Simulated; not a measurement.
# P on Co(0001): the work function

The potential energy of an electron, averaged over planes parallel to the surface, for a clean slab of Co(0001) and one with P on its upper face (PBE). Zero is each slab's Fermi level.

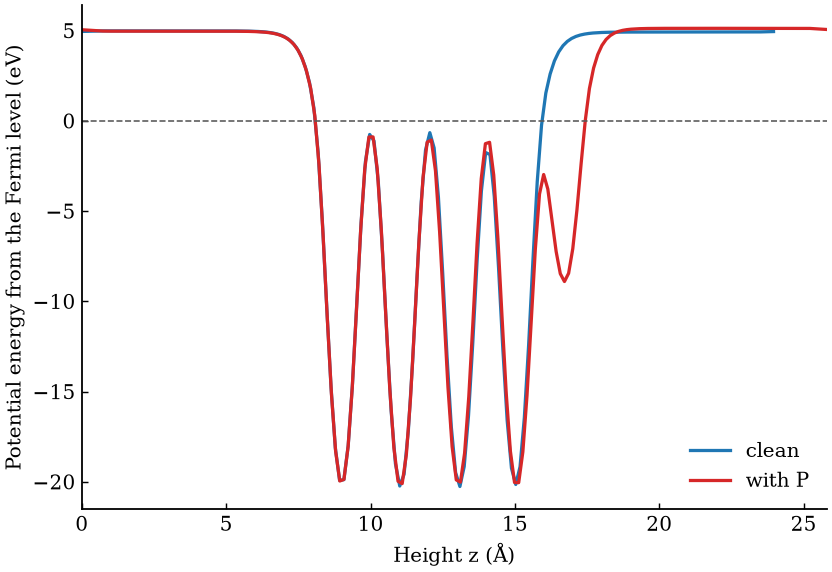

There is one P atom to 10.9 Å² of surface. P raises the work function of the covered face from 4.93 to 5.13 eV; the bare lower face of the same slab stays at 4.97 eV. A rise means that the layer carries a dipole with its negative end outwards, of 0.01 e Å for each adsorbate. The slopes at the cell's edges are the counter-step of the dipole correction.

Values given without a source come from calculations.

Measured cost of the runs behind these results (PBE, spin-polarised, cutoff 420 eV), all on 4 threads of Arm Neoverse V1, shared host:

| run | formula | atoms | k-mesh | wall time |
| --- | --- | --- | --- | --- |
| relaxation of atoms | Co | 4 | 12×12×1 | 36 s |
| relaxation of atoms and DOS | Co8P | 18 | 6×6×1 | 16 min |
